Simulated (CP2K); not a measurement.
# Inner-shell spectrum of urea monohydrate, part 2 of 2

Where do the core excitations of urea monohydrate lie (N K and O K edges), and which settings decide that?

CP2K 2026.2; core excitations of urea monohydrate by linear-response TDDFT with core-valence separation.

So far. Step 2 (Relaxing the start structure): The optimisation converged. Bond lengths (Å): N1–C2 1.384, C2–N3 1.375, C2–O4 1.245, N–H 1.014 to 1.021, O–H 0.969 to 0.992. Step 4 (GW2X correction, N K edge): Against PBEh(45%) in aug-cc-pVDZ, the leading lines move by +5.67 eV (N1, to 404.50) and +5.58 eV (N3, to 403.79).

## 5. O K edge, PBEh(45%), aug-cc-pVDZ

Level of this step: core excitations by linear-response TDDFT with core-valence separation, all-electron GAPW, PBEh(45%) (CP2K).

These atoms are excited: O4 (bonded to C, takes 1 H bond) and O5 (bonded to 2 H, gives 1 H bond, takes 1).

File run.inp:

```
&GLOBAL
  PROJECT mol
  RUN_TYPE ENERGY
  PRINT_LEVEL LOW
  PREFERRED_DIAG_LIBRARY SCALAPACK
&END GLOBAL
&FORCE_EVAL
  &DFT
    BASIS_SET_FILE_NAME EMSL_BASIS_SETS
    POTENTIAL_FILE_NAME POTENTIAL
    AUTO_BASIS RI_XAS MEDIUM
    CHARGE 0
    &MGRID
      CUTOFF 300
      REL_CUTOFF 50
      NGRIDS 5
    &END MGRID
    &QS
      METHOD GAPW
    &END QS
    &POISSON
      PERIODIC NONE
      PSOLVER WAVELET
    &END POISSON
    &SCF
      SCF_GUESS RESTART
      EPS_SCF 1.0E-07
      MAX_SCF 60
    &END SCF
    &XC
      &XC_FUNCTIONAL
        &HYB_GGA_XC_PBEH
          _BETA 0.45
        &END HYB_GGA_XC_PBEH
      &END XC_FUNCTIONAL
      &HF
        FRACTION 0.45
        &MEMORY
          MAX_MEMORY 4800
        &END MEMORY
      &END HF
    &END XC
    &XAS_TDP
      &DONOR_STATES
        DEFINE_EXCITED BY_INDEX
        ATOM_LIST 4 5
        STATE_TYPES 1s 1s
        N_SEARCH 5
        LOCALIZE
      &END DONOR_STATES
      TAMM_DANCOFF T
      N_EXCITED 24
      GRID O 150 200
      &KERNEL
        RI_REGION 3
        &XC_FUNCTIONAL
          &HYB_GGA_XC_PBEH
            _BETA 0.45
          &END HYB_GGA_XC_PBEH
        &END XC_FUNCTIONAL
        &EXACT_EXCHANGE
          FRACTION 0.45
        &END EXACT_EXCHANGE
      &END KERNEL
    &END XAS_TDP
    &LOCALIZE
    &END LOCALIZE
  &END DFT
  &SUBSYS
    &CELL
      ABC 14 14 14
      PERIODIC NONE
    &END CELL
    &TOPOLOGY
      &CENTER_COORDINATES
      &END CENTER_COORDINATES
    &END TOPOLOGY
    &COORD
      N     0.393118    1.132669    1.677351
      C     0.115941    0.489651    0.483497
      N     0.662560   -0.763597    0.340465
      O    -0.591726    1.027499   -0.387572
      O    -0.944800   -1.106902   -2.069796
      H     1.240161    0.888832    2.181680
      H     0.166935    2.121936    1.670313
      H     0.898114   -1.286202    1.176949
      H     0.303304   -1.304435   -0.447242
      H    -0.964306   -0.206173   -1.653988
      H    -1.279302   -0.993278   -2.971657
    &END COORD
    &KIND N
      BASIS_SET aug-cc-pVDZ
      POTENTIAL ALL
    &END KIND
    &KIND C
      BASIS_SET aug-cc-pVDZ
      POTENTIAL ALL
    &END KIND
    &KIND O
      BASIS_SET aug-cc-pVDZ
      POTENTIAL ALL
    &END KIND
    &KIND H
      BASIS_SET aug-cc-pVDZ
      POTENTIAL ALL
    &END KIND
  &END SUBSYS
&END FORCE_EVAL
```

The run is started by

```console
> OMP_NUM_THREADS=2 cp2k.psmp -i run.inp -o run.out
```

Numbers of over 12 decimals in the logs are rounded to 6 here.

The program printed:

```text
 [... SCF ...]
 Total energy:                                              -301.446240
 [...]
  # Start of calculations for donor state of type 1s for atom   4 of kind O
    The following localized MO(s) have been associated with the donor state(s)
    based on the overlap with the components of a minimal STO basis:
                                             Spin   MO index     overlap(sum)
                                                1          2          0.99633
[...]
Mulliken population analysis retricted to the associated MO(s) yields:
                                                  Spin  MO index     charge
                                                     1         1      0.998
    Calculations done:
    First singlet XAS excitation energy (eV):                529.736746
  !===========================================================================!
  !     End of TDDFPT driven X-rays absorption spectroscopy calculations      !
  !===========================================================================!
 ENERGY| Total FORCE_EVAL ( QS ) energy [hartree]           -301.446240
```

It took 23 s on 2 threads of Arm Neoverse V1, shared host; peak memory 1.9 GiB; 38 s of CPU time.

169 basis functions. The leading line of an atom is its first one with 35 % of the strongest within 2.5 eV of its lowest line over the strength cut. The first lines with a strength over 0.0015, states within 0.01 eV together:

| atom | energy (eV) | states | strength, one atom |
| --- | --- | --- | --- |
| O4 (bonded to C, takes 1 H bond) | 528.40 | 1 | 0.0316 |
|  | 531.22 | 1 | 0.0024 |
|  | 531.34 | 1 | 0.0027 |
|  | 533.19 | 1 | 0.0016 |
|  | 533.48 | 1 | 0.0043 |
|  | 534.06 | 1 | 0.0044 |
|  | 534.36 | 1 | 0.0090 |
| O5 (bonded to 2 H, gives 1 H bond, takes 1) | 529.74 | 1 | 0.0135 |
|  | 531.07 | 1 | 0.0034 |
|  | 531.62 | 1 | 0.0037 |
|  | 531.88 | 1 | 0.0063 |
|  | 532.12 | 1 | 0.0054 |
|  | 532.34 | 1 | 0.0037 |
|  | 532.72 | 1 | 0.0048 |

On this uncorrected scale the thresholds (GW2X ionisation energy less its shift, from the run below) lie at O4 532.3 and O5 532.4 eV; lines above them are discretised continuum.

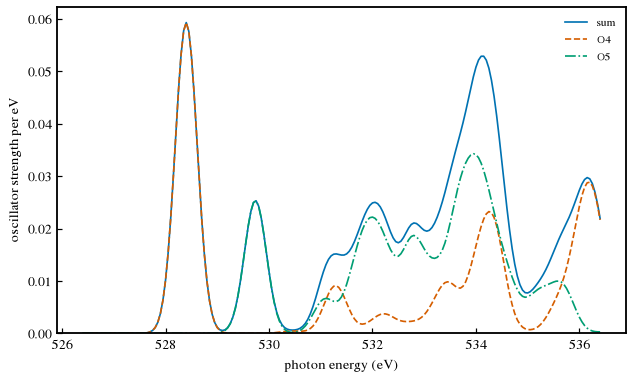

The O K spectrum of all atoms, Gaussian full width 0.5 eV.

## 6. GW2X correction, O K edge

Changed: GW2X switched on. The orbitals of the earlier run with this functional and basis are copied in, so most of the SCF is skipped.

Edit run.inp of step 5 so:

```diff
@@ -64,2 +64,4 @@
       &END KERNEL
+      &GW2X
+      &END GW2X
     &END XAS_TDP
```

The program printed:

```text
 [... SCF ...]
 Total energy:                                              -301.446240
 [...]
  # Start of calculations for donor state of type 1s for atom   4 of kind O
    The following localized MO(s) have been associated with the donor state(s)
    based on the overlap with the components of a minimal STO basis:
                                             Spin   MO index     overlap(sum)
                                                1          2          0.99633
[...]
4                        0.000022
      Final GW2X shift for this donor MO (eV):   5.831545
    Calculations done:
    First singlet XAS excitation energy (eV):                535.568291
    Ionization potentials for XPS (GW2X):                    538.242709
  !===========================================================================!
  !     End of TDDFPT driven X-rays absorption spectroscopy calculations      !
  !===========================================================================!
 ENERGY| Total FORCE_EVAL ( QS ) energy [hartree]           -300.065922
```

It took 25 s on 2 threads; peak memory 2 GiB; 42 s of CPU time.

The closing ENERGY line (-300.066 Ha) differs from the SCF total energy (-301.446 Ha); it is printed after the GW2X step and isn't used here.

Against PBEh(45%) in aug-cc-pVDZ, the leading lines move by +4.71 eV (O4, to 533.11) and +5.83 eV (O5, to 535.57).

| atom | GW2X shift (eV) | core ionisation energy (eV) | leading line (eV) | term value (eV) |
| --- | --- | --- | --- | --- |
| O4 | 4.71 | 537.01 | 533.11 | 3.90 |
| O5 | 5.83 | 538.24 | 535.57 | 2.67 |

## 7. Another functional, N K edge

Changed: functional from PBEh(45%) to PBE.

File run.inp:

```
&GLOBAL
  PROJECT mol
  RUN_TYPE ENERGY
  PRINT_LEVEL LOW
  PREFERRED_DIAG_LIBRARY SCALAPACK
&END GLOBAL
&FORCE_EVAL
  &DFT
    BASIS_SET_FILE_NAME EMSL_BASIS_SETS
    POTENTIAL_FILE_NAME POTENTIAL
    AUTO_BASIS RI_XAS MEDIUM
    CHARGE 0
    &MGRID
      CUTOFF 300
      REL_CUTOFF 50
      NGRIDS 5
    &END MGRID
    &QS
      METHOD GAPW
    &END QS
    &POISSON
      PERIODIC NONE
      PSOLVER WAVELET
    &END POISSON
    &SCF
      SCF_GUESS ATOMIC
      EPS_SCF 1.0E-07
      MAX_SCF 60
    &END SCF
    &XC
      &XC_FUNCTIONAL
        &PBE
        &END PBE
      &END XC_FUNCTIONAL
    &END XC
    &XAS_TDP
      &DONOR_STATES
        DEFINE_EXCITED BY_INDEX
        ATOM_LIST 1 3
        STATE_TYPES 1s 1s
        N_SEARCH 5
        LOCALIZE
      &END DONOR_STATES
      TAMM_DANCOFF T
      N_EXCITED 24
      GRID N 150 200
      &KERNEL
        RI_REGION 3
        &XC_FUNCTIONAL
          &PBE
          &END PBE
        &END XC_FUNCTIONAL
      &END KERNEL
    &END XAS_TDP
    &LOCALIZE
    &END LOCALIZE
  &END DFT
  &SUBSYS
    &CELL
      ABC 14 14 14
      PERIODIC NONE
    &END CELL
    &TOPOLOGY
      &CENTER_COORDINATES
      &END CENTER_COORDINATES
    &END TOPOLOGY
    &COORD
      N     0.393118    1.132669    1.677351
      C     0.115941    0.489651    0.483497
      N     0.662560   -0.763597    0.340465
      O    -0.591726    1.027499   -0.387572
      O    -0.944800   -1.106902   -2.069796
      H     1.240161    0.888832    2.181680
      H     0.166935    2.121936    1.670313
      H     0.898114   -1.286202    1.176949
      H     0.303304   -1.304435   -0.447242
      H    -0.964306   -0.206173   -1.653988
      H    -1.279302   -0.993278   -2.971657
    &END COORD
    &KIND N
      BASIS_SET aug-cc-pVDZ
      POTENTIAL ALL
    &END KIND
    &KIND C
      BASIS_SET aug-cc-pVDZ
      POTENTIAL ALL
    &END KIND
    &KIND O
      BASIS_SET aug-cc-pVDZ
      POTENTIAL ALL
    &END KIND
    &KIND H
      BASIS_SET aug-cc-pVDZ
      POTENTIAL ALL
    &END KIND
  &END SUBSYS
&END FORCE_EVAL
```

The program printed:

```text
 [... SCF ...]
 Total energy:                                              -301.434067
 [...]
  # Start of calculations for donor state of type 1s for atom   1 of kind N
    The following localized MO(s) have been associated with the donor state(s)
    based on the overlap with the components of a minimal STO basis:
                                             Spin   MO index     overlap(sum)
                                                1          3          0.99084
[...]
Mulliken population analysis retricted to the associated MO(s) yields:
                                                  Spin  MO index     charge
                                                     1         4      0.992
    Calculations done:
    First singlet XAS excitation energy (eV):                380.664710
  !===========================================================================!
  !     End of TDDFPT driven X-rays absorption spectroscopy calculations      !
  !===========================================================================!
 ENERGY| Total FORCE_EVAL ( QS ) energy [hartree]           -301.434067
```

It took 55 s on 2 threads; peak memory 1.4 GiB; 86 s of CPU time.

Against PBEh(45%) in aug-cc-pVDZ, the leading line moves by -16.96 eV, to 381.25 eV; the strength of N3's goes from 0.0108 to 0.0028, so the two may not be the same state. For N1 the rule picks another line of the list in the two runs, so no shift is given. The next line of N3 over the strength cut lies 0.21 eV higher, against 0.32.

## 8. Another basis, N K edge

Changed: basis from aug-cc-pVDZ to pc-1.

File run.inp:

```
&GLOBAL
  PROJECT mol
  RUN_TYPE ENERGY
  PRINT_LEVEL LOW
  PREFERRED_DIAG_LIBRARY SCALAPACK
&END GLOBAL
&FORCE_EVAL
  &DFT
    BASIS_SET_FILE_NAME EMSL_BASIS_SETS
    POTENTIAL_FILE_NAME POTENTIAL
    AUTO_BASIS RI_XAS MEDIUM
    CHARGE 0
    &MGRID
      CUTOFF 300
      REL_CUTOFF 50
      NGRIDS 5
    &END MGRID
    &QS
      METHOD GAPW
    &END QS
    &POISSON
      PERIODIC NONE
      PSOLVER WAVELET
    &END POISSON
    &SCF
      SCF_GUESS ATOMIC
      EPS_SCF 1.0E-07
      MAX_SCF 60
    &END SCF
    &XC
      &XC_FUNCTIONAL
        &HYB_GGA_XC_PBEH
          _BETA 0.45
        &END HYB_GGA_XC_PBEH
      &END XC_FUNCTIONAL
      &HF
        FRACTION 0.45
        &MEMORY
          MAX_MEMORY 4800
        &END MEMORY
      &END HF
    &END XC
    &XAS_TDP
      &DONOR_STATES
        DEFINE_EXCITED BY_INDEX
        ATOM_LIST 1 3
        STATE_TYPES 1s 1s
        N_SEARCH 5
        LOCALIZE
      &END DONOR_STATES
      TAMM_DANCOFF T
      N_EXCITED 24
      GRID N 150 200
      &KERNEL
        RI_REGION 3
        &XC_FUNCTIONAL
          &HYB_GGA_XC_PBEH
            _BETA 0.45
          &END HYB_GGA_XC_PBEH
        &END XC_FUNCTIONAL
        &EXACT_EXCHANGE
          FRACTION 0.45
        &END EXACT_EXCHANGE
      &END KERNEL
    &END XAS_TDP
    &LOCALIZE
    &END LOCALIZE
  &END DFT
  &SUBSYS
    &CELL
      ABC 14 14 14
      PERIODIC NONE
    &END CELL
    &TOPOLOGY
      &CENTER_COORDINATES
      &END CENTER_COORDINATES
    &END TOPOLOGY
    &COORD
      N     0.393118    1.132669    1.677351
      C     0.115941    0.489651    0.483497
      N     0.662560   -0.763597    0.340465
      O    -0.591726    1.027499   -0.387572
      O    -0.944800   -1.106902   -2.069796
      H     1.240161    0.888832    2.181680
      H     0.166935    2.121936    1.670313
      H     0.898114   -1.286202    1.176949
      H     0.303304   -1.304435   -0.447242
      H    -0.964306   -0.206173   -1.653988
      H    -1.279302   -0.993278   -2.971657
    &END COORD
    &KIND N
      BASIS_SET pc-1
      POTENTIAL ALL
    &END KIND
    &KIND C
      BASIS_SET pc-1
      POTENTIAL ALL
    &END KIND
    &KIND O
      BASIS_SET pc-1
      POTENTIAL ALL
    &END KIND
    &KIND H
      BASIS_SET pc-1
      POTENTIAL ALL
    &END KIND
  &END SUBSYS
&END FORCE_EVAL
```

The program printed:

```text
 [... SCF ...]
 Total energy:                                              -301.329284
 [...]
  # Start of calculations for donor state of type 1s for atom   1 of kind N
    The following localized MO(s) have been associated with the donor state(s)
    based on the overlap with the components of a minimal STO basis:
                                             Spin   MO index     overlap(sum)
                                                1          3          0.99857
[...]
Mulliken population analysis retricted to the associated MO(s) yields:
                                                  Spin  MO index     charge
                                                     1         4      0.999
    Calculations done:
    First singlet XAS excitation energy (eV):                398.073651
  !===========================================================================!
  !     End of TDDFPT driven X-rays absorption spectroscopy calculations      !
  !===========================================================================!
 ENERGY| Total FORCE_EVAL ( QS ) energy [hartree]           -301.329284
```

Run time: 48 s. Hardware: 2 threads; peak memory 1.5 GiB.

Against PBEh(45%) in aug-cc-pVDZ, the leading lines move by -0.22 eV (N1, to 398.61) and -0.14 eV (N3, to 398.07); the strength of N1's goes from 0.0132 to 0.0182. The next line of N1 over the strength cut lies 0.62 eV higher, against 0.43.

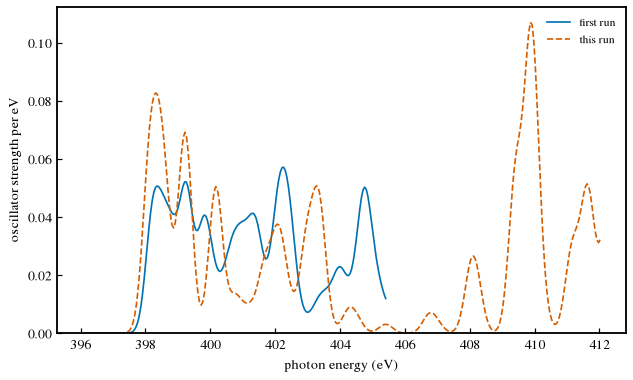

This run beside the first.

## 9. Another functional, O K edge

Changed: functional from PBEh(45%) to PBE0.

Edit run.inp of step 5 so:

```diff
@@ -25,3 +25,3 @@
     &SCF
-      SCF_GUESS RESTART
+      SCF_GUESS ATOMIC
       EPS_SCF 1.0E-07
@@ -32,3 +32,2 @@
         &HYB_GGA_XC_PBEH
-          _BETA 0.45
         &END HYB_GGA_XC_PBEH
@@ -36,3 +35,3 @@
       &HF
-        FRACTION 0.45
+        FRACTION 0.25
         &MEMORY
@@ -57,3 +56,2 @@
           &HYB_GGA_XC_PBEH
-            _BETA 0.45
           &END HYB_GGA_XC_PBEH
@@ -61,3 +59,3 @@
         &EXACT_EXCHANGE
-          FRACTION 0.45
+          FRACTION 0.25
         &END EXACT_EXCHANGE
```

The program printed:

```text
 [... SCF ...]
 Total energy:                                              -301.437621
 [...]
  # Start of calculations for donor state of type 1s for atom   4 of kind O
    The following localized MO(s) have been associated with the donor state(s)
    based on the overlap with the components of a minimal STO basis:
                                             Spin   MO index     overlap(sum)
                                                1          2          0.99566
[...]
Mulliken population analysis retricted to the associated MO(s) yields:
                                                  Spin  MO index     charge
                                                     1         1      0.998
    Calculations done:
    First singlet XAS excitation energy (eV):                521.109966
  !===========================================================================!
  !     End of TDDFPT driven X-rays absorption spectroscopy calculations      !
  !===========================================================================!
 ENERGY| Total FORCE_EVAL ( QS ) energy [hartree]           -301.437621
```

It took 70 s on 2 threads; peak memory 2 GiB.

Against PBEh(45%) in aug-cc-pVDZ, the leading lines move by -8.06 eV (O4, to 520.34) and -8.63 eV (O5, to 521.11); the strength of O4's goes from 0.0316 to 0.0245. The next line of O4 over the strength cut lies 1.46 eV higher, against 2.82.

## 10. Another basis, O K edge

Changed: basis from aug-cc-pVDZ to pc-1. The orbitals of the earlier run with this functional and basis are copied in, so most of the SCF is skipped.

Edit run.inp of step 5 so:

```diff
@@ -91,3 +91,3 @@
     &KIND N
-      BASIS_SET aug-cc-pVDZ
+      BASIS_SET pc-1
       POTENTIAL ALL
@@ -95,3 +95,3 @@
     &KIND C
-      BASIS_SET aug-cc-pVDZ
+      BASIS_SET pc-1
       POTENTIAL ALL
@@ -99,3 +99,3 @@
     &KIND O
-      BASIS_SET aug-cc-pVDZ
+      BASIS_SET pc-1
       POTENTIAL ALL
@@ -103,3 +103,3 @@
     &KIND H
-      BASIS_SET aug-cc-pVDZ
+      BASIS_SET pc-1
       POTENTIAL ALL
```

The program printed:

```text
 [... SCF ...]
 Total energy:                                              -301.329284
 [...]
  # Start of calculations for donor state of type 1s for atom   4 of kind O
    The following localized MO(s) have been associated with the donor state(s)
    based on the overlap with the components of a minimal STO basis:
                                             Spin   MO index     overlap(sum)
                                                1          1          0.99860
[...]
Mulliken population analysis retricted to the associated MO(s) yields:
                                                  Spin  MO index     charge
                                                     1         2      1.000
    Calculations done:
    First singlet XAS excitation energy (eV):                529.449339
  !===========================================================================!
  !     End of TDDFPT driven X-rays absorption spectroscopy calculations      !
  !===========================================================================!
 ENERGY| Total FORCE_EVAL ( QS ) energy [hartree]           -301.329284
```

Elapsed: 11 s, on 2 threads; peak memory 1.4 GiB; 17 s of CPU time.

Against PBEh(45%) in aug-cc-pVDZ, the leading lines move by -0.62 eV (O4, to 527.78) and -0.29 eV (O5, to 529.45); the strength of O4's goes from 0.0316 to 0.0338. The next line of O4 over the strength cut lies 3.18 eV higher, against 2.82.

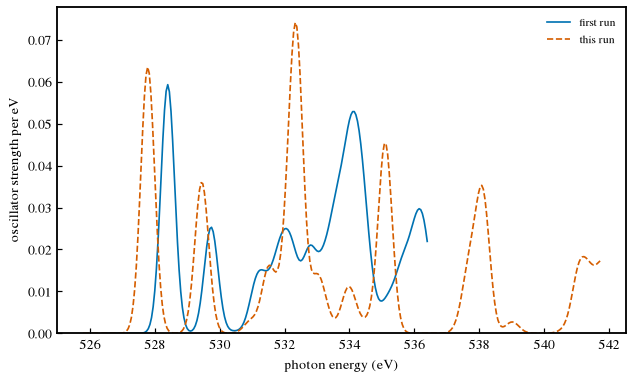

This run beside the first.

## 11. The N K edge level by level

| level | exact exchange (%) | N1 (eV) | N3 (eV) |
| --- | --- | --- | --- |
| PBE | 0 | 381.42 | 381.25 |
| PBEh(45%) | 45 | 398.83* | 398.21 |
| PBEh(45%) + GW2X | 45 | 404.50* | 403.79 |

Leading lines; a star marks one with a weaker line over the strength cut below it.

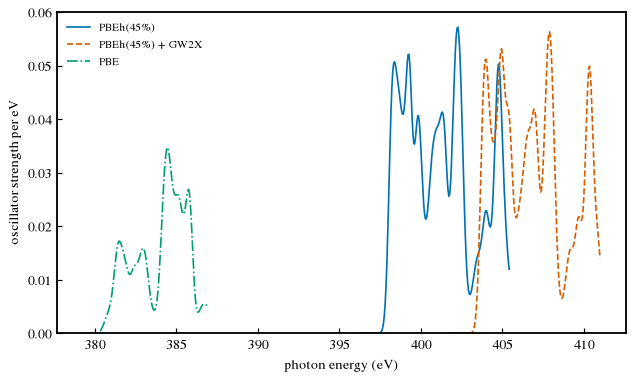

The spectrum at each level.

## 12. The O K edge level by level

```
           level  exact exchange (%)  O4 (eV)  O5 (eV)
            PBE0                  25   520.34   521.11
       PBEh(45%)                  45   528.40   529.74
PBEh(45%) + GW2X                  45   533.11   535.57
```

Leading lines.

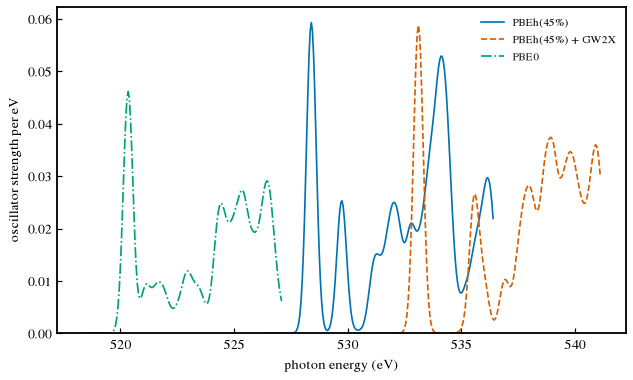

The spectrum at each level.

## 13. Outcome

| Item | Value |
| --- | --- |
| N 1s ionisation energy, PBEh(45%) + GW2X | N1 406.93 and N3 406.64 eV |
| O 1s ionisation energy, PBEh(45%) + GW2X | O4 537.01 and O5 538.24 eV |
| N K edge, leading lines, PBEh(45%) + GW2X | N1 404.50 eV and N3 403.79 eV |
| O K edge, leading lines, PBEh(45%) + GW2X | O4 533.11 eV and O5 535.57 eV |

In words: At PBEh(45%) + GW2X the leading lines run from N3 (bonded to C and 2 H, gives 1 H bond) to N1 (bonded to C and 2 H) over 0.71 eV. At the O K edge the leading line of O4 moves from 520.3 eV (PBE0) to 528.4 eV (PBEh(45%)); with GW2X it lies at 533.1 eV (PBEh(45%)). At PBEh(45%) + GW2X the leading lines run from O4 (bonded to C, takes 1 H bond) to O5 (bonded to 2 H, gives 1 H bond, takes 1) over 2.46 eV. Lines are vertical, at one geometry, with no vibrational structure. GW2X ionisation energies and lines can be off by 1 to 2 eV either way, and a good line position may hide errors that cancel. These values hold no scalar relativity, about 0.2 eV for N 1s. Rydberg lines, and the discretised continuum above threshold, depend on the basis and the box. This is one low-energy arrangement of the cluster, relaxed without a dispersion correction; others exist.

[Banner, clock and machine lines of the logs are left out without a mark of their own.]

[Logs are printed without paths, hosts, clocks, repeated set-up lines and the standing remarks that a program may print on its own settings, such as how far it seeks lower states.]

[Hosts, paths, dates, database ids (printed as entryN), source tags and the programs' standing remarks are cut or masked in the printed files.]
